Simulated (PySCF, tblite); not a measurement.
# C₄H₁₁BrSi₂: geometry, infrared bands and NMR shifts

What infrared bands and NMR shifts should C₄H₁₁BrSi₂ (`C=CCC[SiH2][SiH2]Br`) show?

Computed with tblite 0.8.0 and PySCF 2.14.0, with density-fitted response routines of our own, on a single molecule in the gas phase. Atoms count from 0, in the outputs and in this text.

### Step 1. Starting geometry

18 atoms, charge 0, multiplicity 1; geometry from: force field or distance geometry start.

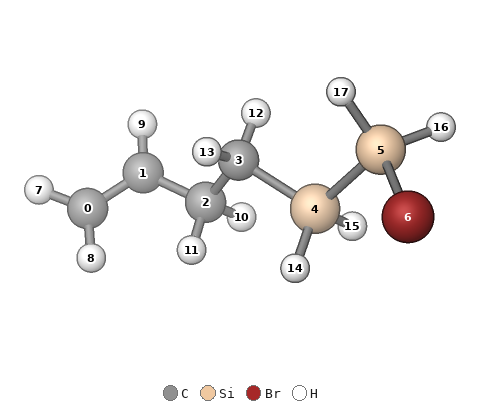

The starting geometry (carbon grey, silicon light orange, bromine red, hydrogen white), atoms numbered.

### Step 2. Optimising the geometry with GFN2-xTB

What the job is given:

```
{"job": {"kind": "relax", "xc": "GFN2-xTB", "basis": "xTB"}, "charge": 0, "multiplicity": 1}
C     -3.083100    -0.491400     1.163400
C     -2.500600    -0.131600     0.019800
C     -1.133800    -0.629100    -0.233000
C     -0.122400     0.491400    -0.419800
Si     1.484300    -0.422900    -0.725500
Si     3.096200     1.011800    -1.328400
Br     4.893300     0.555700    -0.045900
H     -4.096200    -0.154400     1.432100
H     -2.520300    -1.141900     1.851600
H     -3.004100     0.501500    -0.684500
H     -1.062600    -1.388900    -1.045800
H     -0.806200    -1.164700     0.699700
H     -0.359700     1.029900    -1.356600
H     -0.048900     1.161100     0.443700
H      1.918400    -1.036300     0.528000
H      1.314100    -1.427500    -1.777000
H      3.448500     0.870500    -2.735200
H      2.574200     2.373000    -1.063100
```

Started as:

```
> OMP_NUM_THREADS=1 python probes_run.py task.json out
```

The driver reads the jobs from task.json and runs them one after another.

The program printed:

```text
step      E/eV     max force
  0    -590.46487    1.459
  1    -590.56606    0.847
  2    -590.63304    0.781
  3    -590.68468    0.613
  4    -590.74050    0.478
  5    -590.76983    0.396
  6    -590.80811    0.444
  7    -590.83936    0.457
  8    -590.86336    0.304
  9    -590.88232    0.299
 10    -590.89738    0.291
 11    -590.90918    0.287
 12    -590.91850    0.209
 13    -590.92581    0.218
 14    -590.93209    0.194
 15    -590.93753    0.201
 16    -590.94221    0.139
 17    -590.94622    0.161
 18    -590.94982    0.142
 19    -590.95305    0.150
 20    -590.95579    0.132
 21    -590.95833    0.144
 22    -590.96097    0.135
 23    -590.96354    0.120
 24    -590.96571    0.107
 25    -590.96739    0.099
 26    -590.96864    0.082
 27    -590.96956    0.066
 28    -590.97016    0.058
 29    -590.97056    0.039
 30    -590.97096    0.047
 31    -590.97147    0.063
 32    -590.97205    0.058
 33    -590.97257    0.048
 34    -590.97296    0.050
 35    -590.97332    0.049
 36    -590.97375    0.055
 37    -590.97422    0.055
 38    -590.97462    0.045
 39    -590.97490    0.039
 40    -590.97510    0.043
 41    -590.97528    0.039
 42    -590.97546    0.030
 43    -590.97564    0.031
 44    -590.97582    0.034
 45    -590.97600    0.039
 46    -590.97619    0.039
 47    -590.97641    0.038
 48    -590.97669    0.046
 49    -590.97701    0.041
 50    -590.97734    0.043
 51    -590.97768    0.043
 52    -590.97806    0.047
 53    -590.97850    0.053
 54    -590.97896    0.054
 55    -590.97935    0.051
 56    -590.97967    0.049
 57    -590.97999    0.052
 58    -590.98036    0.057
 59    -590.98075    0.056
 60    -590.98110    0.043
 61    -590.98141    0.032
 62    -590.98169    0.039
 63    -590.98193    0.033
 64    -590.98211    0.032
 65    -590.98224    0.026
 66    -590.98236    0.031
 67    -590.98252    0.038
 68    -590.98267    0.031
 69    -590.98277    0.021
 70    -590.98283    0.014
 71    -590.98288    0.018
 72    -590.98294    0.021
 73    -590.98300    0.019
 74    -590.98306    0.014
 75    -590.98311    0.014
 76    -590.98314    0.014
 77    -590.98318    0.015
 78    -590.98324    0.019
 79    -590.98330    0.017
 80    -590.98336    0.021
 81    -590.98345    0.021
 82    -590.98356    0.023
 83    -590.98369    0.023
 84    -590.98380    0.021
 85    -590.98387    0.017
 86    -590.98392    0.016
 87    -590.98397    0.020
 88    -590.98404    0.026
 89    -590.98413    0.029
 90    -590.98421    0.023
 91    -590.98427    0.019
 92    -590.98433    0.025
 93    -590.98442    0.031
 94    -590.98455    0.029
 95    -590.98475    0.036
 96    -590.98498    0.036
 97    -590.98522    0.034
 98    -590.98546    0.039
 99    -590.98573    0.044
100    -590.98596    0.037
101    -590.98619    0.036
102    -590.98639    0.033
103    -590.98664    0.060
104    -590.98689    0.052
105    -590.98721    0.036
106    -590.98738    0.034
107    -590.98749    0.049
108    -590.98762    0.035
109    -590.98779    0.037
110    -590.98788    0.028
111    -590.98794    0.021
112    -590.98799    0.017
113    -590.98809    0.020
114    -590.98813    0.017
115    -590.98817    0.016
116    -590.98820    0.014
117    -590.98825    0.016
118    -590.98831    0.020
119    -590.98840    0.029
120    -590.98850    0.032
121    -590.98858    0.024
122    -590.98865    0.024
123    -590.98871    0.024
124    -590.98880    0.035
125    -590.98897    0.057
126    -590.98928    0.077
127    -590.98972    0.075
128    -590.98995    0.076
129    -590.99053    0.049
130    -590.99082    0.040
131    -590.99132    0.050
132    -590.99164    0.059
133    -590.99224    0.065
134    -590.99258    0.050
135    -590.99283    0.037
136    -590.99303    0.028
137    -590.99325    0.025
138    -590.99341    0.028
139    -590.99360    0.028
140    -590.99372    0.036
141    -590.99385    0.024
142    -590.99399    0.029
143    -590.99413    0.028
144    -590.99424    0.025
145    -590.99431    0.014
146    -590.99436    0.018
147    -590.99439    0.015
148    -590.99444    0.018
149    -590.99450    0.018
150    -590.99455    0.015
151    -590.99459    0.018
152    -590.99462    0.016
153    -590.99465    0.011
154    -590.99467    0.015
155    -590.99470    0.014
156    -590.99474    0.016
157    -590.99479    0.016
158    -590.99484    0.017
159    -590.99491    0.017
160    -590.99496    0.016
161    -590.99502    0.016
162    -590.99507    0.019
163    -590.99513    0.023
164    -590.99518    0.020
165    -590.99525    0.026
166    -590.99528    0.022
167    -590.99533    0.011
168    -590.99536    0.008
```

Relaxation path: (not every step is listed)

| step | energy from step 0 (eV) | largest force (eV/Å) |
| --- | --- | --- |
| 0 | 0.0000 | 1.4587 |
| 1 | -0.1012 | 0.8468 |
| 2 | -0.1682 | 0.7810 |
| 3 | -0.2198 | 0.6129 |
| 4 | -0.2756 | 0.4783 |
| 5 | -0.3050 | 0.3965 |
| 6 | -0.3432 | 0.4436 |
| 7 | -0.3745 | 0.4570 |
| 8 | -0.3985 | 0.3037 |
| 23 | -0.4987 | 0.1204 |
| 38 | -0.5097 | 0.0449 |
| 53 | -0.5136 | 0.0528 |
| 68 | -0.5178 | 0.0312 |
| 83 | -0.5188 | 0.0233 |
| 98 | -0.5206 | 0.0395 |
| 113 | -0.5232 | 0.0199 |
| 128 | -0.5251 | 0.0756 |
| 143 | -0.5293 | 0.0281 |
| 158 | -0.5300 | 0.0167 |
| 163 | -0.5303 | 0.0228 |
| 164 | -0.5303 | 0.0204 |
| 165 | -0.5304 | 0.0261 |
| 166 | -0.5304 | 0.0220 |
| 167 | -0.5305 | 0.0108 |
| 168 | -0.5305 | 0.0079 |

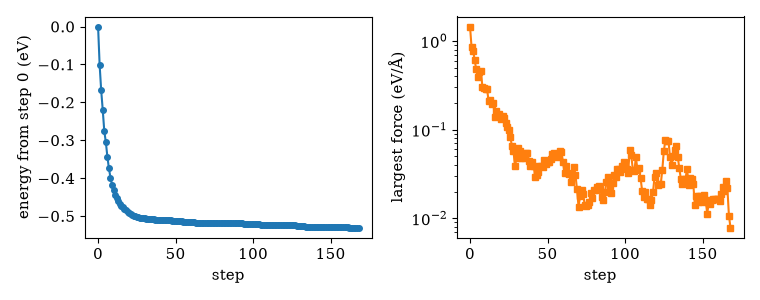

Energy and largest force along the relaxation.

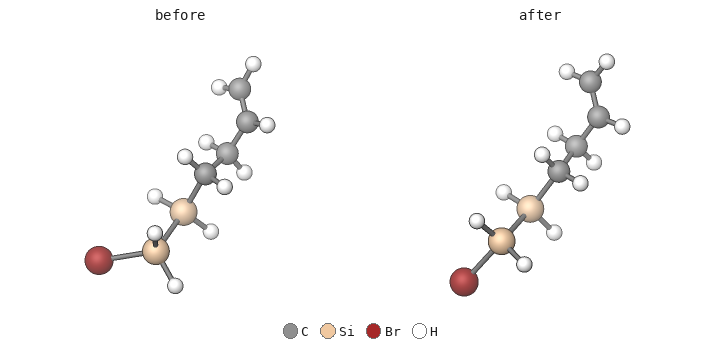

Before and after, at one scale.

Close pairs (by a distance rule), those that changed most:

```csv
bond,before (Å),after (Å),change (Å)
Si4–Si5,2.241,2.310,+0.069
C2–H11,1.124,1.092,-0.033
C3–Si4,1.874,1.899,+0.025
C0–H7,1.101,1.077,-0.024
C0–H8,1.102,1.078,-0.024
C2–H10,1.115,1.094,-0.021
Si5–Br6,2.254,2.233,-0.021
Si5–H17,1.482,1.462,-0.020
```

The end geometry stands in the next job.

### Step 3. Infrared spectrum with GFN2-xTB

What the job is given:

```
{"job": {"kind": "ir", "xc": "GFN2-xTB", "basis": "xTB"}, "charge": 0, "multiplicity": 1}
C     -3.190393    -0.161576     1.135540
C     -2.526246    -0.284906     0.002094
C     -1.156009    -0.872033    -0.116178
C     -0.140948     0.193242    -0.534172
Si     1.615641    -0.510852    -0.692067
Si     3.059967     1.235451    -1.138632
Br     5.146668     0.439136    -1.137303
H     -4.169534     0.283781     1.181201
H     -2.782826    -0.510950     2.070431
H     -2.954137     0.078252    -0.924078
H     -1.165121    -1.671059    -0.862731
H     -0.856775    -1.306149     0.839675
H     -0.457075     0.632247    -1.483818
H     -0.165074     1.001919     0.200849
H      1.975579    -1.200699     0.554327
H      1.638994    -1.516555    -1.764212
H      2.977093     1.865347    -2.454685
H      3.141436     2.311723    -0.152659
```

The program printed:

```text
mode    cm-1     km/mol
  1      14.4      4.89
  2      37.2      1.21
  3      51.1      5.06
  4      72.1      0.36
  5      86.2      1.25
  6     108.4      0.42
  7     195.8      4.31
  8     296.5      0.39
  9     334.9     46.05
 10     390.3      9.52
 11     418.9      0.55
 12     434.6      0.59
 13     495.7      9.84
 14     559.3      3.71
 15     609.9     16.20
 16     624.6     20.56
 17     653.1   1033.10
 18     729.0     39.27
 19     731.9     32.99
 20     776.4     70.45
 21     791.5    352.59
 22     814.1     35.85
 23     893.8      8.70
 24     907.9      8.03
 25     952.3     10.91
 26    1023.2     14.25
 27    1057.0     30.81
 28    1070.3      5.65
 29    1182.9      9.96
 30    1225.0      6.34
 31    1269.7      0.55
 32    1289.8      7.42
 33    1334.8      1.61
 34    1417.3      2.45
 35    1483.2      0.54
 36    1485.4      0.57
 37    1719.5     15.05
 38    2201.7    202.32
 39    2213.3     99.20
 40    2255.3    436.58
 41    2275.6    171.29
 42    2943.4      9.29
 43    2955.0     67.27
 44    2964.7     33.08
 45    2983.2     37.77
 46    3049.6     43.71
 47    3097.7     25.65
 48    3124.7     59.36
```

The strongest bands and the atoms that carry them (share of the mass-weighted mode):

```csv
cm⁻¹,km/mol,atoms
653,1033.1,"H14 26 %, H15 24 %, H16 20 %, H17 19 %"
776,70.5,"C3 33 %, Si4 13 %, H14 12 %, H15 11 %"
792,352.6,"H15 22 %, H14 21 %, C3 13 %, Si4 12 %"
2202,202.3,"H15 78 %, H14 15 %"
2213,99.2,"H14 79 %, H15 17 %"
2255,436.6,"H17 57 %, H16 35 %"
2276,171.3,"H16 59 %, H17 38 %"
2955,67.3,"H10 69 %, H12 16 %"
```

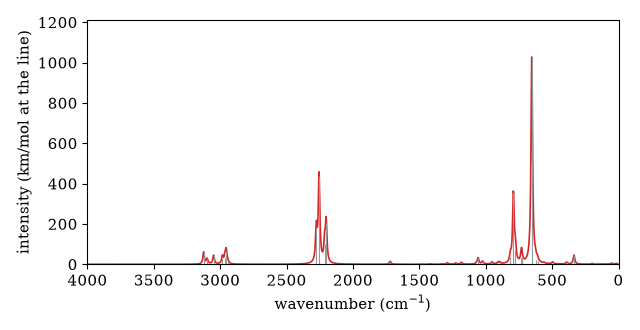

The infrared spectrum from these modes, unscaled. Lines are broadened to a width of 14 cm⁻¹ (Lorentzian).

### Step 4. Shielding tensors: PBE0/pcSseg-1

Settings changed since step 3:

```diff
@@ -1,2 +1,2 @@
-{"job": {"kind": "ir", "xc": "GFN2-xTB", "basis": "xTB"}, "charge": 0, "multiplicity": 1}
+{"job": {"kind": "nmr", "xc": "PBE0", "basis": "pcSseg-1"}, "charge": 0, "multiplicity": 1}
 C     -3.190393    -0.161576     1.135540
```

Level: GIAO PBE0/pcSseg-1 NMR shielding, non-relativistic, gas phase.

The program printed:

```text
coarse grid: 68072 points
cycle   1  E = -3311.0975323689  dE = -7.594e-01  |g| = 7.686e-01  |ddm| = 3.805e+00
cycle   2  E = -3311.0951305573  dE =  2.402e-03  |g| = 5.080e-01  |ddm| = 8.025e-01
cycle   3  E = -3311.1426408338  dE = -4.751e-02  |g| = 1.547e-01  |ddm| = 5.765e-01
cycle   4  E = -3311.1489528982  dE = -6.312e-03  |g| = 3.640e-02  |ddm| = 1.719e-01
cycle   5  E = -3311.1491765191  dE = -2.236e-04  |g| = 1.305e-02  |ddm| = 3.728e-02
cycle   6  E = -3311.1492192415  dE = -4.272e-05  |g| = 2.738e-03  |ddm| = 1.132e-02
cycle   7  E = -3311.1492207697  dE = -1.528e-06  |g| = 8.884e-04  |ddm| = 2.878e-03
final grid: 140856 points
cycle   8  E = -3311.1491848378  dE =  9.886e-08  |g| = 1.212e-03  |ddm| = 2.567e-03
cycle   9  E = -3311.1491844013  dE =  4.365e-07  |g| = 1.791e-03  |ddm| = 2.327e-03
cycle  10  E = -3311.1491851999  dE = -7.986e-07  |g| = 1.976e-04  |ddm| = 1.389e-03
cycle  11  E = -3311.1491852102  dE = -1.024e-08  |g| = 1.731e-05  |ddm| = 1.713e-04
cycle  12  E = -3311.1491852102  dE = -7.685e-11  |g| = 6.084e-06  |ddm| = 2.639e-05
converged SCF energy = -3311.1491852102

GIAO shielding tensors (ppm)
atom      isotropic    diamagn.    paramagn.     s11        s22        s33       span
  0 C       66.146     252.903    -186.757    -43.980     85.284    157.136    201.116
  1 C       36.914     256.060    -219.146    -87.776     45.646    152.873    240.650
  2 C      148.636     248.049     -99.413    133.402    143.878    168.627     35.224
  3 C      173.453     256.395     -82.942    160.468    169.459    190.433     29.966
  4 Si     414.479     881.001    -466.522    377.436    393.814    472.187     94.750
  5 Si     388.732     876.164    -487.432    340.228    378.812    447.158    106.930
  6 Br    2906.721    3122.247    -215.526   2796.572   2949.714   2973.876    177.304
  7 H       26.474      27.604      -1.130     23.660     25.335     30.427      6.767
  8 H       26.324      31.569      -5.246     22.847     25.536     30.589      7.742
  9 H       25.529      30.600      -5.071     22.735     24.946     28.905      6.170
 10 H       29.473      31.421      -1.949     24.937     29.608     33.874      8.937
 11 H       29.719      33.510      -3.791     25.153     30.050     33.954      8.802
 12 H       30.978      34.045      -3.067     25.900     31.131     35.904     10.004
 13 H       31.211      35.084      -3.873     26.106     31.683     35.844      9.738
 14 H       27.741      29.828      -2.087     23.652     27.722     31.849      8.197
 15 H       27.687      29.397      -1.710     23.850     27.210     32.001      8.151
 16 H       26.337      27.503      -1.167     21.095     25.791     32.124     11.028
 17 H       26.360      28.067      -1.707     21.140     25.860     32.079     10.938
```

Run time: 73 s. Hardware: 1 thread of Arm Neoverse N1, shared host; peak memory 1.1 GiB.

The references, computed at this level on geometries of the same kind, shield at (ppm): 1H TMS 31.72, 13C TMS 186.9, 29Si TMS 349.2, 79Br HBr 2622. Their shielding less the atom's gives the shift. The references are single molecules in the gas phase. Atoms listed in one row are averaged.

```csv
atoms,environment,σ (ppm),δ (ppm),δ scaled to CDCl3
C1,alkene CH,36.9,150.0,144.5
C0,terminal =CH2 carbon,66.1,120.8,116.0
C2,allylic sp3 CH2,148.6,38.3,35.5
C3,sp3 CH2 bonded to Si,173.5,13.5,11.2
H9,hydrogen on an alkene CH,25.53,6.19,5.94
H8,hydrogen on a terminal =CH2 carbon,26.32,5.39,5.19
"H16, H17","hydrogen on a silicon bonded to Br, Si",26.35,5.37,–
H7,hydrogen on a terminal =CH2 carbon,26.47,5.24,5.05
"H14, H15","hydrogen on a silicon bonded to C, Si",27.71,4.00,–
"H10, H11",hydrogen on an allylic sp3 CH2,29.60,2.12,2.10
"H12, H13",hydrogen on an sp3 CH2 bonded to Si,31.09,0.62,0.69
Si5,"silicon bonded to Br, Si, 2 H",388.7,-39.6,–
Si4,"silicon bonded to C, Si, 2 H",414.5,-65.3,–
Br6,bromine bonded to Si,2907,-285,–
```

The scaled column applies a straight-line fit of computed shieldings to shifts measured in CDCl3, with any fitted terms for Cl, Br or S neighbours (root-mean-square error 0.16 ppm for H, 1.9 ppm for C).

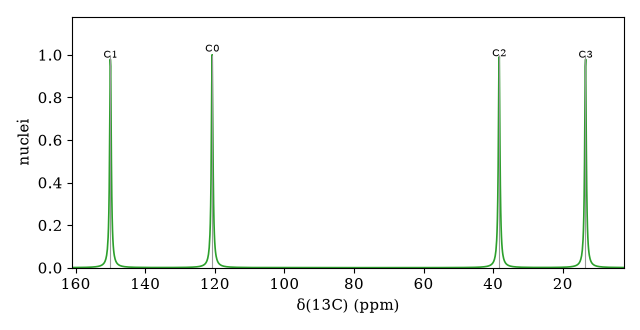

13C lines at the computed shifts, without couplings. Lines are broadened to a width of 0.55 ppm (Lorentzian).

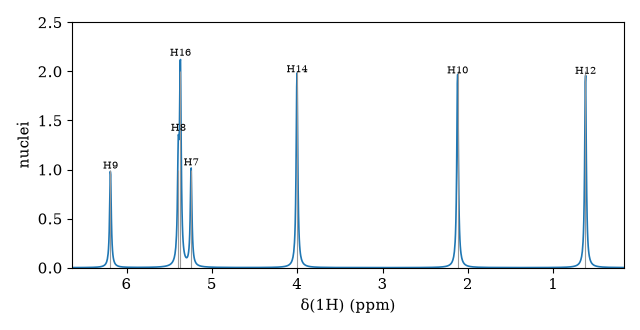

1H lines at the computed shifts, without couplings. Lines are broadened to a width of 0.02 ppm (Lorentzian).

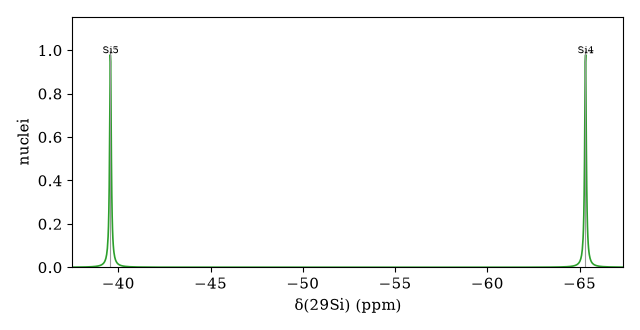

29Si lines at the computed shifts, without couplings. Lines are broadened to a width of 0.10 ppm (Lorentzian).

Charges from the same density, by scheme (e):

```
atoms  Mulliken    IAO  Hirshfeld  ESP fit
   C0     -0.15  -0.32      -0.11    -0.49
   C1     -0.23  -0.13      -0.04    -0.12
   C2     -0.19  -0.25      -0.07    -0.12
   C3     -0.55  -0.52      -0.15    -0.03
  Si4      0.34   0.47       0.25     0.28
  Si5      0.44   0.42       0.24     0.02
  Br6     -0.38  -0.28      -0.14    -0.16
```

Hirshfeld charges:

C0 -0.11; C1 -0.04; C2 -0.07; C3 -0.15; Si4 0.25; Si5 0.24; Br6 -0.14; H7 0.05; H8 0.04; H9 0.04; H10 0.04; H11 0.04; H12 0.04; H13 0.04; H14 -0.07; H15 -0.07; H16 -0.07; H17 -0.07

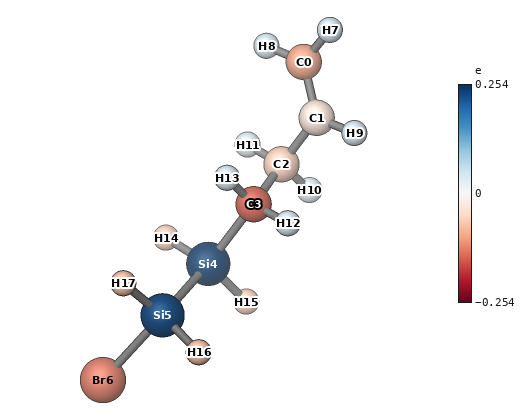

Hirshfeld charges, as colours on the atoms.

Mayer bond orders: C0–C1 1.99, C1–C2 1.04, C2–C3 1.01, C3–Si4 0.90, Si4–Si5 0.91, Si5–Br6 0.89.

### Step 5. Summary of results

```
                                                              quantity                                         value
                             strongest single infrared mode (GFN2-xTB)                         653 cm⁻¹, 1033 km/mol
                                          zero-point energy (GFN2-xTB)                                 82.3 kcal/mol
                                13C shifts against TMS (PBE0/pcSseg-1)                  150.0, 120.8, 38.3, 13.5 ppm
1H shifts against TMS (PBE0/pcSseg-1, means over atoms taken as alike)  6.19, 5.39, 5.37, 5.24, 4.00, 2.12, 0.62 ppm
                               29Si shifts against TMS (PBE0/pcSseg-1)                              -39.6, -65.3 ppm
                               79Br shifts against HBr (PBE0/pcSseg-1)                                      -285 ppm
```

The optimisation took 168 steps and gained 0.530 eV; among the close pairs (by a distance rule), Si4–Si5 changed most, from 2.241 to 2.310 Å. No mode is imaginary among the 48: a minimum at this level. The strongest single mode, at 653 cm⁻¹, is spread over several atoms, H14, H15, H16, H17 among them. Unscaled tight-binding wavenumbers are off by several per cent, some by more. Its intensities can rank the bands wrongly. The most deshielded carbon is C1 (alkene CH), at 150.0 ppm: as expected for a trigonal carbon in a double bond. H9 (hydrogen on an alkene CH) lies farthest downfield among hydrogen, at 6.19 ppm; olefinic region. At PBE0/pcSseg-1: Shielding is most anisotropic at C1 (span 241 ppm, paramagnetic term -219 ppm). Spin-orbit coupling is left out, which matters for shieldings and couplings at and beside the heavy atoms.
